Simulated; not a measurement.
A series of calculations on ZrHCl4F

Part 1: Relaxation

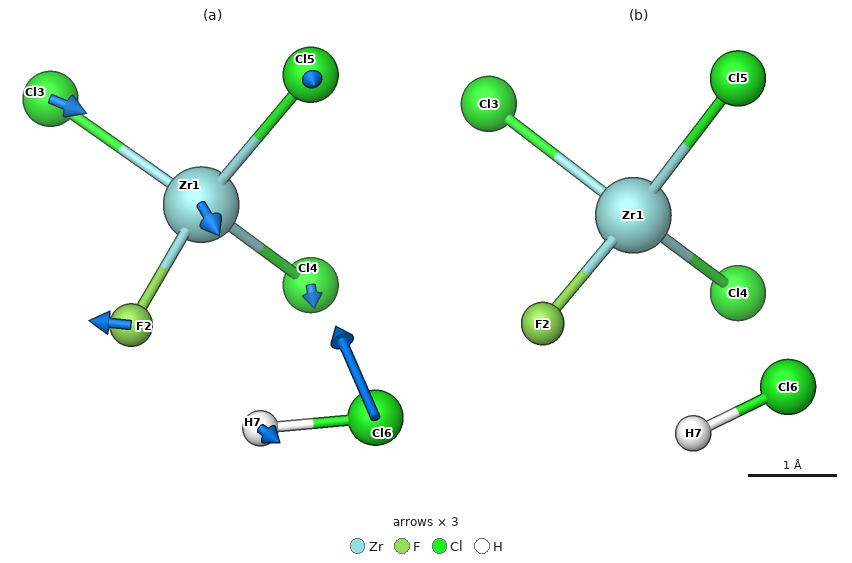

The structure of ZrHCl$_{4}$F before (left) and after (right) a relaxation, at one scale. The blue arrows give the displacements, magnified 3 times.

A ball-and-stick model, seen from a free direction.

The run was meant to prepare an end point of a later path (reaction) calculation, from a guessed geometry; whether the relaxed structure still is that end point isn't judged here.

Theory: RKS BHLYP-D4/def2-SVP.

The input:
```yaml
crystal:
  periodic: [false, false, false]
  atoms:
    - { symbol: Zr, position_ang: [0.162672, 0.0, -0.161743] }
    - { symbol: F, position_ang: [0.039267, 0.0, 1.778209] }
    - { symbol: Cl, position_ang: [2.417236, 0.0, -0.723735] }
    - { symbol: Cl, position_ang: [-0.774781, 1.924287, -1.071943] }
    - { symbol: Cl, position_ang: [-0.774781, -1.924287, -1.071943] }
    - { symbol: Cl, position_ang: [-3.072556, 0.0, 1.665652] }
    - { symbol: H, position_ang: [-1.981157, 0.0, 2.421804] }
basis:
  gaussian: { orbitals: def2-SVP }
hamiltonian:
  xc: { name: BHLYP }
  dispersion: d4
relax:
  f_tol: 0.03
  max_steps: 50
```

Launched with:
```bash
dft run input.yaml --threads 4 --pin off --max-ram 5120MiB --backend cpu --events-out ev --progress --plain --runs-dir out
```

> Summarise the run.

Over 7 accepted moves (8 points after the start) the energy falls by 0.132 eV. The largest force component goes from 1.2 to 0.017 eV/Å. The line search rejected the trial step at point 3 of the run, counted from 0. Cl6 moves most after the best rigid fit: 0.48 Å. By element the largest moves are Cl 0.48 Å, Zr 0.17 Å, F 0.17 Å, H 0.11 Å. Among the contacts that change: Zr1–Cl6 3.716 → 3.084 Å, Cl6–H7 1.328 → 1.285 Å, Zr1–F2 1.944 → 1.901 Å, Zr1–Cl4 2.326 → 2.341 Å. Among the angles between lasting bonds that change: F2–Zr1–Cl3 107.6° → 101.5°, F2–Zr1–Cl4 111.4° → 115.8°, Cl3–Zr1–Cl4 107.2° → 103.5°. The run took 25 s on 4 threads of Arm Neoverse V2, with other jobs on the host, peak memory 0.34 GiB.

Part 2: Relaxation

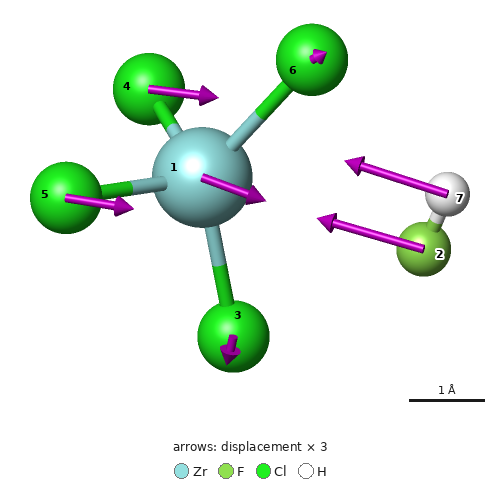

This is a relaxation of ZrHCl4F. The starting structure is drawn; purple arrows show the displacements, magnified 3 times. The two geometries are superimposed by the best rigid fit.

A ball-and-stick model, seen at a tilt.

The run was meant to prepare an end point of a later path (reaction) calculation, from a guessed geometry; whether the relaxed structure still is that end point isn't judged here.

All numbers below come from an electronic-structure code, RKS BHLYP-D4/def2-SVP.

Input file:
```yaml
crystal:
  periodic: [false, false, false]
  atoms:
    - { symbol: Zr, position_ang: [-0.599587, -2.3e-05, -0.434711] }
    - { symbol: F, position_ang: [0.085996, 0.0018, 2.66594] }
    - { symbol: Cl, position_ang: [1.686304, -0.000203, -0.030127] }
    - { symbol: Cl, position_ang: [-0.94024, 1.862235, -1.75862] }
    - { symbol: Cl, position_ang: [-0.940596, -1.862256, -1.758546] }
    - { symbol: Cl, position_ang: [-2.512119, 0.000185, 1.137153] }
    - { symbol: H, position_ang: [-0.763857, -0.001738, 3.015212] }
basis:
  gaussian: { orbitals: def2-SVP }
hamiltonian:
  xc: { name: BHLYP }
  dispersion: d4
relax:
  f_tol: 0.03
  max_steps: 50
output:
  orbitals: {}
```

Run as
```bash
dft run input.yaml --threads 4 --pin off --max-ram 5120MiB --backend cpu --events-out ev --progress --plain --runs-dir out
```

Describe the change and its energy.

Answer. The atom that moves furthest after the best rigid fit is F2 (0.51 Å). By element the largest moves are F 0.51 Å, H 0.49 Å, Cl 0.32 Å, Zr 0.31 Å. Some distances before and after: Zr1–F2 3.176 → 2.356 Å, Zr1–H7 3.454 → 2.690 Å, Zr1–Cl6 2.476 → 2.443 Å, Zr1–Cl3 2.321 → 2.353 Å. New bonds form, among them: Zr1–F2 (3.18 → 2.36 Å). Among the angles between lasting bonds that change: Cl3–Zr1–Cl6 130.5° → 144.9°, Cl4–Zr1–Cl6 104.5° → 99.2°, Cl3–Zr1–Cl4 104.2° → 101.2°. After 6 accepted moves (7 points after the start) the energy has fallen by 0.282 eV. Largest force component: 0.99 eV/Å at the start, 0.027 eV/Å at the end. The line search rejected the trial step at point 4 of the run, counted from 0.

Limits of the set-up: the start holds two separate molecules, 2.6 Å apart at their closest, whose relative position is a soft coordinate.

Part 3: Path

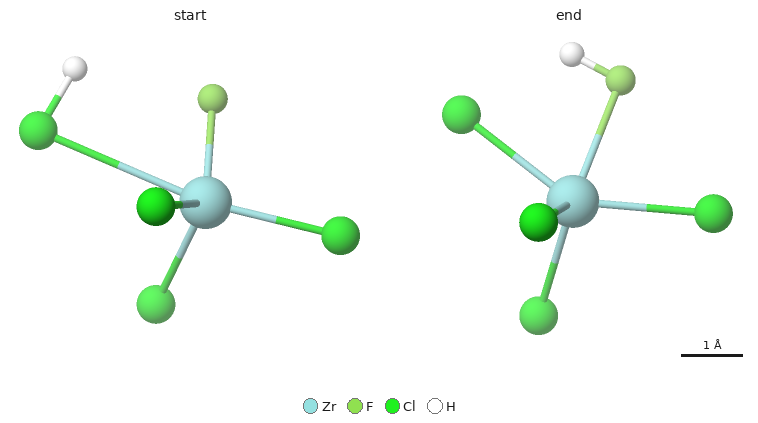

The two relaxed end points of a path for ZrHCl4F, made up at the start of ZrCl₃F and HCl. Style: ball-and-stick. Shown from a free direction.

Level of theory: RKS BHLYP-D4/def2-SVP.

Run with 9 movable images; climbing image; force threshold 0.03 eV/Å; iteration limit 60.

Start:
```xyz
7

Zr    0.0265    0.0000   -0.0572
F     0.1963    0.0003    1.8361
Cl    2.2582    0.0000   -0.7253
Cl   -0.8281    1.9637   -1.0031
Cl   -0.8280   -1.9638   -1.0031
Cl   -2.7243    0.0005    1.3376
H    -2.0846   -0.0005    2.4514
```

End:
```xyz
7

Zr   -0.4997    0.0000   -0.1329
F    -0.0696    0.0021    2.1833
Cl    1.8483   -0.0008    0.0209
Cl   -0.8644    1.8754   -1.4462
Cl   -0.8653   -1.8752   -1.4463
Cl   -2.5869    0.0006    1.1374
H    -0.9464   -0.0020    2.5201
```

What barrier does the band find between them, and by what path?

Answer. The energy climbs by 50.0 kJ/mol to image 6 and then falls by 25.6 kJ/mol, so the end point sits at +24.4 kJ/mol. A hydrogen atom shifts from one atom to another. Breaking: Cl6–H7 (1.28 → 1.51 at the top → 2.15 Å). Forming: F2–H7 (2.36 → 1.18 at the top → 0.94 Å). The band converged in 9 iterations. The largest component of the band force went from 3.9 to 0.024 eV/Å. The climbing image converged on the top of the path. Its vibrational analysis gives one imaginary mode (731i cm⁻¹), as a transition state must have.

Energies of the converged images:

| image | path (Å) | E (kJ/mol) |
| --- | --- | --- |
| 0 | 0.00 | 0.0 |
| 1 | 0.21 | 1.1 |
| 2 | 0.42 | 4.8 |
| 3 | 0.63 | 11.7 |
| 4 | 0.84 | 23.0 |
| 5 | 1.05 | 39.0 |
| 6 | 1.26 | 50.0 |
| 7 | 1.45 | 41.5 |
| 8 | 1.65 | 31.5 |
| 9 | 1.84 | 26.0 |
| 10 | 2.04 | 24.4 |

The geometry at the top of the path:

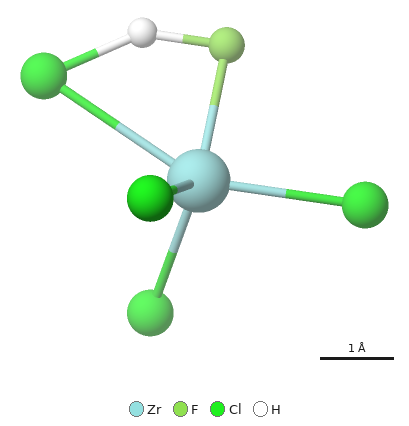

The run took 3.7 min on 4 threads of Arm Neoverse V2 (shared host), peak memory 0.35 GiB.
